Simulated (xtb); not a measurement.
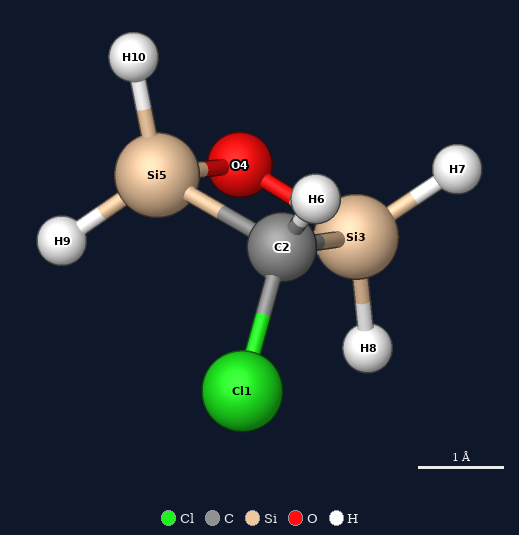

The starting structure (ball-and-stick view, seen at a tilt; atoms are numbered from 1 in the order of the input).

**Geometry relaxation, with input and output: CH5ClOSi2 (part 1 of 3)**

CH5ClOSi2, computed with GFN2-xTB (xtb 6.7.1).

### Input file (coord)
```
$coord
     -4.728793962480      0.143316829292      0.850830290352  cl
     -1.233802186768      0.098171272174      1.460626013507  c
      0.845236701023     -2.414521966696     -0.343703387547  si
      2.388065800951     -0.002796794664     -1.931432380196  o
      0.570753981421      2.470079914760     -0.693283823341  si
     -0.868631510445      0.318645619134      3.342207418536  h
      2.474974305422     -3.813637394846      1.313246273047  h
     -0.584360009518     -3.995769198737     -2.231501991526  h
     -0.720136831572      3.573207540010     -2.739913908095  h
      2.405583562126      4.110910211511      0.595036962122  h
$end
```

### File xcontrol
```
$opt
   hessian=lindh-d2
$end
```

Machine: 1 thread of Intel Xeon @ 2.70GHz, 189 GiB of memory available, shared host.

Command:
```bash
xtb coord -I xcontrol --opt normal --gfn 2 -P 1 | tee run.log
```

### What the program printed
```
* xtb version 6.7.1
   ID    Z sym.   atoms
    1   17 cl     1
    2    6 c      2
    3   14 si     3, 5
    4    8 o      4
    5    1 h      6-10

           -------------------------------------------------
          |                Calculation Setup                |
           -------------------------------------------------

          program call               : xtb coord -I xcontrol --opt normal --gfn 2 -P 1
          coordinate file            : coord
          omp threads                :                     1

           -------------------------------------------------
          |                 G F N 2 - x T B                 |
           -------------------------------------------------

      * Hamiltonian:
        H0-scaling (s, p, d)           1.850000    2.230000    2.230000
        zeta-weighting                 0.500000
      * Dispersion:
        s8                             2.700000
        a1                             0.520000
        a2                             5.000000
        s9                             5.000000
      * Repulsion:
        kExp                           1.500000    1.000000
        rExp                           1.000000
      * Coulomb:
        alpha                          2.000000
        third order                    shell-resolved
        anisotropic                    true
        a3                             3.000000
        a5                             4.000000
        cn-shift                       1.200000
        cn-exp                         4.000000
        max-rad                        5.000000

          ...................................................
          :                      SETUP                      :
          :.................................................:
          :  # basis functions                  43          :
          :  # atomic orbitals                  40          :
          :  # shells                           18          :
          :  # electrons                        30          :
          :  max. iterations                   250          :
          :  Hamiltonian                  GFN2-xTB          :
          :  restarted?                      false          :
          :  GBSA solvation                  false          :
          :  PC potential                    false          :
          :  electronic temp.          300.0000000     K    :
          :  accuracy                    1.0000000          :
          :  -> integral cutoff          0.2500000E+02      :
          :  -> integral neglect         0.1000000E-07      :
          :  -> SCF convergence          0.1000000E-05 Eh   :
          :  -> wf. convergence          0.1000000E-03 e    :
          :  Broyden damping             0.4000000          :
          :  net charge                          0          :
          :  unpaired electrons                  0          :
          ...................................................

 iter      E             dE          RMSdq      gap      omega  full diag
   1    -16.7104738 -0.167105E+02  0.918E+00    4.71       0.0  T
   2    -16.8920792 -0.181605E+00  0.427E+00    3.78       1.0  T
   3    -16.8885368  0.354239E-02  0.337E+00    4.29       1.0  T
   4    -16.9044947 -0.159578E-01  0.144E+00    3.91       1.0  T
   5    -16.9059992 -0.150453E-02  0.653E-01    4.00       1.0  T
   6    -16.9060470 -0.477983E-04  0.209E-01    4.02       1.0  T
   7    -16.9061197 -0.727537E-04  0.133E-01    3.97       1.0  T
   8    -16.9061651 -0.453731E-04  0.536E-02    4.00       1.0  T
   9    -16.9061755 -0.103725E-04  0.207E-02    3.99       1.5  T
  10    -16.9061733  0.220173E-05  0.284E-02    3.98       1.1  T
  11    -16.9061769 -0.359140E-05  0.833E-03    3.99       3.8  T
  12    -16.9061760  0.847825E-06  0.141E-02    3.99       2.2  T
  13    -16.9061771 -0.109255E-05  0.252E-03    3.99      12.6  T
  14    -16.9061771  0.198083E-07  0.300E-03    3.99      10.5  T
  15    -16.9061771 -0.367804E-07  0.109E-03    3.99      29.0  T
  16    -16.9061771 -0.447023E-08  0.228E-04    3.99     138.6  T
  17    -16.9061771 -0.190532E-09  0.697E-05    3.99     453.5  T

   *** convergence criteria satisfied after 17 iterations ***

         #    Occupation            Energy/Eh            Energy/eV
      -------------------------------------------------------------
         1        2.0000           -1.0381586             -28.2497
       ...           ...                  ...                  ...
         9        2.0000           -0.4744755             -12.9111
        10        2.0000           -0.4491969             -12.2233
        11        2.0000           -0.4381339             -11.9222
        12        2.0000           -0.4352469             -11.8437
        13        2.0000           -0.4290210             -11.6743
        14        2.0000           -0.3983610             -10.8400
        15        2.0000           -0.3832809             -10.4296 (HOMO)
        16                         -0.2367584              -6.4425 (LUMO)
        17                         -0.2116818              -5.7602
        18                         -0.1890321              -5.1438
        19                         -0.1842488              -5.0137
        20                         -0.1744812              -4.7479
       ...                                ...                  ...
        40                          0.9237790              25.1373
      -------------------------------------------------------------
                  HL-Gap            0.1465225 Eh            3.9871 eV
             Fermi-level           -0.3100197 Eh           -8.4361 eV

 SCC (total)                   0 d,  0 h,  0 min,  0.019 sec
 SCC setup                      ...        0 min,  0.000 sec (  0.625%)
 Dispersion                     ...        0 min,  0.000 sec (  0.289%)
 classical contributions        ...        0 min,  0.000 sec (  0.137%)
 integral evaluation            ...        0 min,  0.003 sec ( 14.343%)
 iterations                     ...        0 min,  0.011 sec ( 56.453%)
 molecular gradient             ...        0 min,  0.005 sec ( 26.107%)
 printout                       ...        0 min,  0.000 sec (  1.947%)

         :::::::::::::::::::::::::::::::::::::::::::::::::::::
         ::                     SUMMARY                     ::
         :::::::::::::::::::::::::::::::::::::::::::::::::::::
         :: total energy             -16.808300221203 Eh    ::
         :: gradient norm              0.116618636998 Eh/a0 ::
         :: HOMO-LUMO gap              3.987079786399 eV    ::
         ::.................................................::
         :: SCC energy               -16.906167752290 Eh    ::
         :: -> isotropic ES            0.066454484015 Eh    ::
         :: -> anisotropic ES          0.000681879761 Eh    ::
         :: -> anisotropic XC          0.001172960019 Eh    ::
         :: -> dispersion             -0.007867326058 Eh    ::
         :: repulsion energy           0.097867531087 Eh    ::
         :: add. restraining           0.000000000000 Eh    ::
         :: total charge              -0.000000000000 e     ::
         :::::::::::::::::::::::::::::::::::::::::::::::::::::

      -----------------------------------------------------------
     |                   =====================                   |
     |                        A N C O P T                        |
     |                   =====================                   |
     |               Approximate Normal Coordinate               |
     |                Rational Function Optimizer                |
      -----------------------------------------------------------
      -----------------------------------------------------------
     |                   =====================                   |
     |                        A N C O P T                        |
     |                   =====================                   |
     |               Approximate Normal Coordinate               |
     |                Rational Function Optimizer                |
      -----------------------------------------------------------

          ...................................................
          :                      SETUP                      :
          :.................................................:
          :   optimization level            normal          :
          :   max. optcycles                   200          :
          :   ANC micro-cycles                  20          :
          :   degrees of freedom                24          :
          :.................................................:
          :   RF solver                   davidson          :
          :   write xtbopt.log                true          :
          :   linear?                        false          :
          :   energy convergence         0.5000000E-05 Eh   :
          :   grad. convergence          0.1000000E-02 Eh/α :
          :   maxmium RF displ.          1.0000000          :
          :   Hlow (freq-cutoff)         0.1000000E-01      :
          :   Hmax (freq-cutoff)         5.0000000          :
          :   S6 in model hess.         20.0000000          :
          ...................................................

generating ANC from exact Hessian ...
Using Lindh-Hessian
 Shifting diagonal of input Hessian by    6.6794710612331464E-003
 Lowest  eigenvalues of input Hessian
    0.000000    0.000000    0.000000    0.000000    0.000000    0.000000
    0.010000    0.012776    0.014526    0.017306    0.022119    0.025443
    0.026480    0.039027    0.039992    0.047594    0.064860    0.070909
 Highest eigenvalues
    0.632792    0.722656    0.807961    1.026232    1.128648    1.168014

........................................................................
.............................. CYCLE    1 ..............................
........................................................................

 iter      E             dE          RMSdq      gap      omega  full diag
   1    -16.9061771 -0.169062E+02  0.110E-05    3.99       0.0  T
   2    -16.9061771 -0.223821E-12  0.530E-06    3.99    5969.9  T
   3    -16.9061771 -0.135003E-12  0.394E-06    3.99    8030.5  T
     SCC iter.                  ...        0 min,  0.003 sec
     gradient                   ...        0 min,  0.005 sec
 * total energy  :   -16.8083002 Eh     change       -0.2027178E-10 Eh
   gradient norm :     0.1166189 Eh/α   predicted     0.0000000E+00 (-100.00%)
   displ. norm   :     0.2812078 α      lambda       -0.1992782E-01
   maximum displ.:     0.1408330 α      in ANC's #12, #14, #15, ...

........................................................................
.............................. CYCLE    2 ..............................
........................................................................

 iter      E             dE          RMSdq      gap      omega  full diag
   1    -16.9157058 -0.169157E+02  0.816E-01    3.95       0.0  T
   2    -16.9158396 -0.133831E-03  0.578E-01    3.95       1.0  T
   3    -16.9157894  0.502322E-04  0.197E-01    3.93       1.0  T
   4    -16.9159068 -0.117404E-03  0.106E-01    3.95       1.0  T
   5    -16.9159170 -0.102085E-04  0.683E-02    3.94       1.0  T
   6    -16.9159281 -0.111345E-04  0.412E-02    3.95       1.0  T
   7    -16.9159328 -0.474891E-05  0.260E-02    3.95       1.2  T
   8    -16.9159352 -0.238143E-05  0.138E-02    3.95       2.3  T
   9    -16.9159357 -0.477673E-06  0.845E-03    3.95       3.7  T
  10    -16.9159360 -0.284241E-06  0.376E-03    3.95       8.4  T
  11    -16.9159360 -0.298046E-07  0.109E-03    3.95      29.1  T
  12    -16.9159360 -0.152025E-08  0.564E-04    3.95      56.1  T
  13    -16.9159360 -0.383963E-09  0.235E-04    3.95     134.7  T
     SCC iter.                  ...        0 min,  0.009 sec
     gradient                   ...        0 min,  0.005 sec
 * total energy  :   -16.8212423 Eh     change       -0.1294203E-01 Eh
   gradient norm :     0.0498220 Eh/α   predicted    -0.1075183E-01 ( -16.92%)
   displ. norm   :     0.1638074 α      lambda       -0.5071555E-02
   maximum displ.:     0.0875629 α      in ANC's #3, #15, #22, ...
```

Timing: the xtb run behind this (10 atoms in its input) took 0.21 s on one thread of Intel Xeon at 2.7 GHz. The machine was shared with other jobs.
